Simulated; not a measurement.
**MoSO (2H monolayer (Janus)): a many-body input that goes wrong, and its mend**

What is wrong with this input for MoSO (2H monolayer (Janus))?

Calculated with an electronic-structure code; G0W0 on PBE, plane waves, PAW; PAW set soft_1.

### 1. Starting point

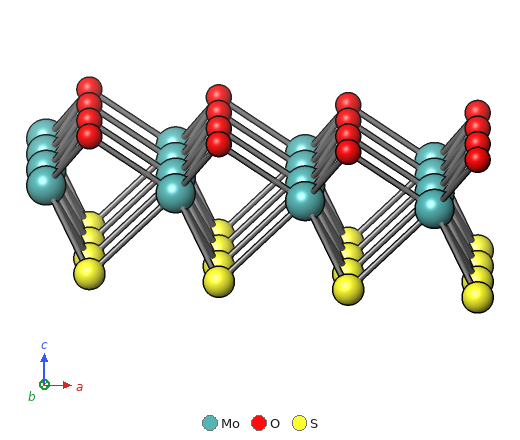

The starting structure, seen nearly edge on (molybdenum teal, oxygen red, sulfur yellow). 4×4×1 cells are drawn.

The cell holds 3 atoms: 1 Mo, 1 O and 1 S. Cell: a = 3.000 Å, b = 3.000 Å, c = 28.800 Å, α = 90.0°, β = 90.0°, γ = 120.0°. Vacuum lies along c.

The structure was relaxed with PBE. The runs that relaxed it are not among those shown. The Coulomb interaction is cut off across the vacuum.

### 2. First try

Contents of input.yaml:

```yaml
crystal:
  lattice:
    - [3.0000149636, 0.0, 0.0]
    - [-1.5000074818, 2.5980891702, 0.0]
    - [0.0, 0.0, 28.8]
  atoms:
    - { symbol: Mo, position: [0.3333333333, 0.6666666667, 0.5083329186] }
    - { symbol: O, position: [0.6666666667, 0.3333333333, 0.5482210235] }
    - { symbol: S, position: [0.6666666667, 0.3333333333, 0.4517789765] }
  periodic: [true, true, false]
kpoints:
  mp_grid: { grid: [6, 6, 1] }
hamiltonian:
  xc: pbe
  pseudopotentials: { kind: paw, paw: { folder: soft_1 } }
scf:
  occupations: { method: fixed }
  max_iter: 5
gw:
  n_empty_bands: 236
  ecut_chi: 60
  qp_bands: [v2, c2]
  qp_kpoints: band_edges
  screening: { model: contour_deformation }
```

Run with:

```
$ dft run input.yaml --threads 4 --pin off --max-ram 17510MiB --backend cpu --events-out ev --progress --plain --runs-dir out
```

Numbers of over 12 decimals in the logs are rounded to 6 here.

What it wrote:

```text
Engine: dft, aarch64-unknown-linux-gnu
Pseudopotentials: kind: paw
Pseudopotential: Mo, paw, valence charge 14, recommended cutoff 420 eV (normal), soft_1/Mo.paw
Pseudopotential: O, paw, valence charge 6, recommended cutoff 420 eV (normal), soft_1/O.paw
Pseudopotential: S, paw, valence charge 6, recommended cutoff 420 eV (normal), soft_1/S.paw
Functional definition: PBE
  parameter kappa = 0.804
  parameter beta = 0.066725
  exchange = pbe_x(kappa = kappa, mu = beta*pi^2/3)
  correlation = pbe_c(beta = beta)
Crystal: 3 atoms, lattice volume = 224.476 Å³
Basis set: ecut = 420 eV, 4249 PW (Γ)
Bands: 17, of which v1, the nominal top of the filled ones, is band 13 counted from 1 (12 counted from 0)
Symmetry: 6 space group operations
Space group: P3m1 (ITA 156), of the structure as read, at distance tolerance 6.1e-5 Å
k-points: 7 of 36 (time reversal used)
Non-local potential: Mo, projectors of the file, l = 0: 3, l = 1: 2, l = 2: 2, l = 3: 1
Non-local potential: O, projectors of the file, l = 0: 2, l = 1: 2, l = 2: 1
Non-local potential: S, projectors of the file, l = 0: 2, l = 1: 2, l = 2: 1
PAW form: soft (Blöchl's): semilocal exchange-correlation on the pseudo side does not see the compensation charge
PAW one-centre angular grid: Mo, 590 points (default); XC on 64 Gauss nodes
PAW one-centre angular grid: O, 110 points (default); XC on 64 Gauss nodes
PAW one-centre angular grid: S, 110 points (default); XC on 64 Gauss nodes
Initial density: superposition of atomic densities (neutral atoms: chi_scale 0, normalization atom)
Initial wavefunctions: pseudopotential atomic-orbital guess
Functional: x = pbe(κ = 0.804, μ = 0.219515), c = pbe(β = 0.066725)
SCF iter   1: F=—  HF=-6430.265821 eV  |F-HF|=—  |Δ(HF+E_count)|=         —  Δρ=7.08e-2  dr2=1.43e1  ethr=3.10e-3  ⟨swp⟩=7.7  Hψ=834  notcnv=0  defer=13
preconditioner: auto → none  [insulator: Δε(μ)=2.001 eV  Ē_g=10.981 eV  n_scr=16 (ndim 8)  ℏωp=10.5 eV  f_vac=0.774  ε∞_Penn≈1.9]
SCF iter   2: F=—  HF=-6433.497527 eV  |F-HF|=—  |Δ(HF+E_count)|=    3.23e0  Δρ=1.35e-1  dr2=6.81e1  ethr=3.10e-3  ⟨swp⟩=6.9  Hψ=568  notcnv=0  defer=13  recentre
SCF iter   3: F=—  HF=-6428.098921 eV  |F-HF|=—  |Δ(HF+E_count)|=    5.40e0  Δρ=3.51e-2  dr2=7.32e0  ethr=3.10e-3  ⟨swp⟩=15.4  Hψ=1983  notcnv=0
SCF iter   4: F=—  HF=-6427.208980 eV  |F-HF|=—  |Δ(HF+E_count)|=   8.90e-1  Δρ=1.97e-2  dr2=1.15e0  ethr=3.10e-3  ⟨swp⟩=14.3  Hψ=1391  notcnv=0
SCF iter   5: F=—  HF=-6427.007745 eV  |F-HF|=—  |Δ(HF+E_count)|=   2.01e-1  Δρ=9.86e-3  dr2=7.99e-2  ethr=3.10e-3  ⟨swp⟩=13.7  Hψ=1393  notcnv=0
Error: did not converge after 5 iterations: dr2 = 7.99e-2 (threshold 1.00e-7), under the density mixer `msr1`, which `scf.mixing.algorithm: auto` chose by the deck's other keys (type `scf.mixing.algorithm: msr1` to keep it); at k-index 0, counted from 0 in this SCF's own list of k-points, the highest band that the last eigensolve's fill by count filled, -5.833904 eV, and the lowest that it left empty, -3.778829 eV, l [...]
```

The job ended after 1.3 s (4 threads of Arm Neoverse V2, shared host; peak memory 0.36 GiB).

Reading the cycles: dr2 is the Hartree energy of the density residual (eV), the measure of convergence; HF is the Harris–Foulkes estimate of the energy, which meets the free energy F at convergence.

**Diagnosis.**

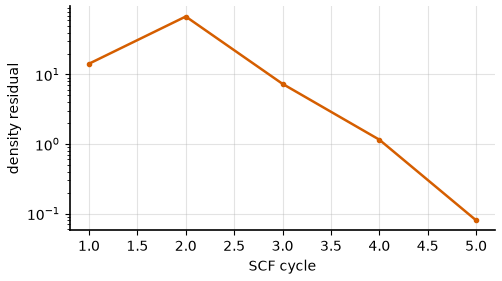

Residual by cycle in this run.

The run stopped without converging, so none of its numbers is a property of the system.

After 5 cycles the residual stands at 0.080. The cap of 5 cycles in the input ended the loop.

The program's message: “Error: did not converge after 5 iterations: dr2 = 7.99e-2 (threshold 1.00e-7), under the density mixer `msr1`, which `scf.mixing.algorithm: auto` chose by the deck's other keys (type `scf.mixing.algor …”

The fault: too few SCF iterations. The ground state must converge before anything is built on it.

### 3. A better input

G0W0 replaces the xc potential by the self-energy, built once from these orbitals. Only a window of levels is corrected, while the sums run over the empty bands that the input names. This step takes PAW set soft_1 files.

input.yaml: that of step 2 with these lines changed.

```diff
@@ -17,6 +17,5 @@
   occupations: { method: fixed }
-  max_iter: 5
 gw:
-  n_empty_bands: 236
-  ecut_chi: 60
+  n_empty_bands: 202
+  ecut_chi: 54.0
   qp_bands: [v2, c2]
```

What it wrote:

```text
[...]
Crystal: 3 atoms, lattice volume = 224.476 Å³
Basis set: ecut = 420 eV, 4249 PW (Γ)
Bands: 17, of which v1, the nominal top of the filled ones, is band 13 counted from 1 (12 counted from 0)
Symmetry: 6 space group operations
[...]
k-points: 7 of 36 (time reversal used)
[...]
SCF iter   1: F=—  HF=-6430.265821 eV  |F-HF|=—  |Δ(HF+E_count)|=         —  Δρ=7.08e-2  dr2=1.43e1  ethr=3.10e-3  ⟨swp⟩=7.7  Hψ=834  notcnv=0  defer=13
[...]
SCF iter  13: F=-6426.993180 eV  HF=-6426.993180 eV  |F-HF|=7.67e-9  |Δ(HF+E_count)|=   3.32e-8  Δρ=1.36e-6  dr2=8.37e-9  ethr=3.85e-10  ⟨swp⟩=10.1  Hψ=805  notcnv=0
SCF 1 converged in 13 iterations: F = -6426.993180 eV  dr2 = 8.37e-9
[...]
NSCF: frozen V_eff on 7 k-points
G₀W₀ screening: q 1/7
[... further progress lines ...]
SCF converged after 13 iterations
Free energy (F): -6426.993180 eV
[...]
0    12     -8.0048   -21.1027     1.9586   -19.2577  0.7166    -7.8920    -7.8912  root
     0    13     -5.7971   -21.3376     1.5341   -19.9978  0.7148    -5.6035    -5.6028  root
     0    14     -3.7557   -16.6887    -3.9109   -21.7103  0.7124    -2.5994    -2.6449  root
     0    15     -3.7557   -16.6887    -3.9109   -21.7103  0.7124    -2.5994    -2.6449  root
     1    12     -8.2978   -20.5684     2.0020   -18.6265  0.7155    -8.2379    -8.2378  root
     1    13     -6.3447   -21.8748     1.8525   -20.2089  0.7114    -6.1588    -6.1581  root
     1    14     -4.0061   -14.4929    -3.8093   -19.2749  0.7227    -3.0003    -3.0334  root
     1    15     -3.7560   -16.2713    -3.6706   -20.9843  0.7107    -2.6715    -2.7135  root
[...]
6    12     -8.8156   -22.7556     3.8755   -18.8000  0.6785    -8.8960    -8.8957  root
     6    13     -6.8360   -20.2551     0.9958   -19.4652  0.7223    -6.6309    -6.6301  root
     6    14     -4.7091   -16.5380    -3.5598   -21.1175  0.7182    -3.6534    -3.6894  root
     6    15     -3.0231   -14.0651    -4.3586   -19.4439  0.7096    -1.9614    -2.0029  root
[key lines of the parts left out:]
Fermi energy:    -5.797092 eV
```

It took 34 s on 4 threads; peak memory 1.4 GiB.

This step gave:

```
bands summed                                 : 215
plane waves in the screening matrix          : 197
q-points in the mesh                         : 36
G0W0 gap on the mesh                         : 1.913 eV
k of the valence top                         : 0, 0, 0
k of the conduction bottom                   : 0.3333, 0.3333, 0
starting gap on the mesh                     : 1.088 eV
Z at the valence top                         : 0.7148
Z at the conduction bottom                   : 0.7182
least direct G0W0 gap on the computed points : 2.941 eV
```

The gap on the mesh goes from 1.09 eV to 1.91 eV, a correction of +0.83 eV. Between the two edge states, bare exchange in place of the xc potential would open the gap by 5.92 eV, and correlation takes back 5.09 eV.

### 4. Results

| Quantity | Value |
| --- | --- |
| first try | not converged after 1.3 s |
| better run | G0W0 gap on the mesh 1.91 eV (6×6×1 mesh, 202 empty bands, screening to 54 eV, PAW set soft_1 files) |

**Reading.** The second run differs in: empty bands, screening cutoff (eV) and iteration cap. Bands and cutoff are finite, so the gap is not at the basis limit. The miss can reach some tenths of an eV and take either sign; the mesh is an error of its own. The mesh in the plane is coarse for a sheet; gap and any exciton binding can still move on denser ones. The many-body steps are scalar-relativistic: spin-orbit coupling is not in them.

[Paths, hosts, dates, memory and timing lines, banners, echoed tables and standing remarks are left out of the program output.]

[Logs are printed without paths, hosts, clocks, repeated set-up lines and the standing remarks that a program may print on its own settings, such as how far it seeks lower states.]

[Runs of the session that timed out or met a known fault of the program may be left out.]

[Cells called generated may have been cut or substituted from an entry of the Crystallography Open Database or the Materials Project.]

[Hosts, paths, dates, database ids (printed as entryN), source tags and the programs' standing remarks are cut or masked in the printed files.]
